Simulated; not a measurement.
**Two runs on O2**

System: O2, charge +1, multiplicity 2, SMILES [O][O+].
Method of run A: UKS PBE0-D4/def2-QZVPP.

Text and figures count atoms from 1; the logs count them from 0 in places.

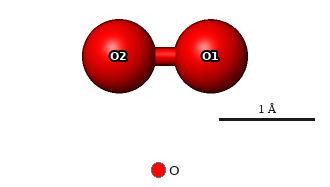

Fig. 1: The structure (ball-and-stick view, seen on its broad side; atoms are numbered from 1 in the order of the input). Bond lengths as drawn: O–O 0.97 Å.

### Input file, run A
```yaml
crystal:
  periodic: [false, false, false]
  atoms:
    - { symbol: O, position_ang: [0.0, 0.0, 0.0] }
    - { symbol: O, position_ang: [0.0, 0.0, 0.9665] }
magnetization:
  spin_polarized: true
  initial_magnetization: 1
total_charge: 1
basis:
  gaussian: { orbitals: def2-QZVPP.json }
hamiltonian:
  xc: pbe0
  dispersion: d4
```

Command:
```bash
dft run input.yaml --threads 2 --pin off --max-ram 5120MiB --backend cpu --events-out ev --progress --plain --runs-dir out
```

Hardware: 2 threads of Intel Xeon @ 2.50GHz (Skylake/Cascade Lake), 189 GiB of memory available, shared host.

### Output (run A)
```
Engine: dft, x86_64-unknown-linux-gnu
Functional definition: PBE0
  parameter a = 0.25
  parameter kappa = 0.804
  parameter beta = 0.06672455060314922
  exchange = (1 - a)*pbe_x(kappa = kappa, mu = beta*pi^2/3) + a*exact_x
  correlation = pbe_c(beta = beta)
356 factors; their error is unknown
mean field evaluation 1: about -4072.2518 eV, gradient 2.9e1 eV
mean field evaluation 2: about -4073.6467 eV, gradient 1.6e1 eV
mean field evaluation 4: about -4074.3138 eV, gradient 1.3e-1 eV
mean field evaluation 8: about -4074.3189 eV, gradient 1.5e-2 eV
mean field -4074.31886488 eV, -149.7284566118 hartree, gradient 1.4e-5 eV, S^2 0.752299; 0 other end points of the search recorded, 0 dependent functions left out
reference -4074.31887802 eV, -149.7284570949 hartree; 8, 7 occupied and 106, 107 virtual orbitals, 356 factors
Total energy: -4074.32286034 eV, -149.7286034422 hartree
```

The input of run B differs as follows (lines with − go, lines with + come):
```diff
-    - { symbol: O, position_ang: [0.0, 0.0, 0.9665] }
+    - { symbol: O, position_ang: [0.0, 0.0, 1.1587] }
```

Predict how the results change.

With the same method and basis, run B lies 32.8 kcal/mol lower.

### Output (run B)
```
Engine: dft, x86_64-unknown-linux-gnu
Functional definition: PBE0
  parameter a = 0.25
  parameter kappa = 0.804
  parameter beta = 0.06672455060314922
  exchange = (1 - a)*pbe_x(kappa = kappa, mu = beta*pi^2/3) + a*exact_x
  correlation = pbe_c(beta = beta)
356 factors; their error is unknown
mean field evaluation 1: about -4074.6009 eV, gradient 2.1e1 eV
mean field evaluation 2: about -4075.4074 eV, gradient 1.1e1 eV
mean field evaluation 4: about -4075.7396 eV, gradient 1.6e-1 eV
mean field evaluation 8: about -4075.7422 eV, gradient 9.2e-4 eV
mean field -4075.74220421 eV, -149.7807633675 hartree, gradient 1.4e-5 eV, S^2 0.753241; 0 other end points of the search recorded, 0 dependent functions left out
reference -4075.74221722 eV, -149.7807638455 hartree; 8, 7 occupied and 106, 107 virtual orbitals, 356 factors
Total energy: -4075.74619756 eV, -149.7809101203 hartree
```

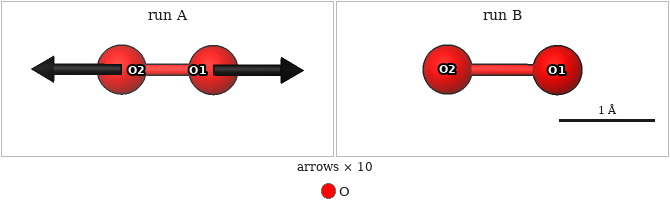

Fig. 2: The two input geometries at one scale (ball-and-stick view, seen at a tilt). The black arrows on the first give the shifts of the atoms after the best rigid fit, magnified 10 times. The largest moves after the best rigid fit, 0.096 Å, are those of O1 and O2. Among the contacts that change: O1–O2 0.967 → 1.159 Å.

### The two runs side by side

```tsv
quantity	run A	run B
outcome	converged	converged
total energy (hartree)	−149.728603	−149.780910
⟨S²⟩	0.752	0.753
basis functions	114	114
wall time (shared host)	1.3 s	1.3 s
```
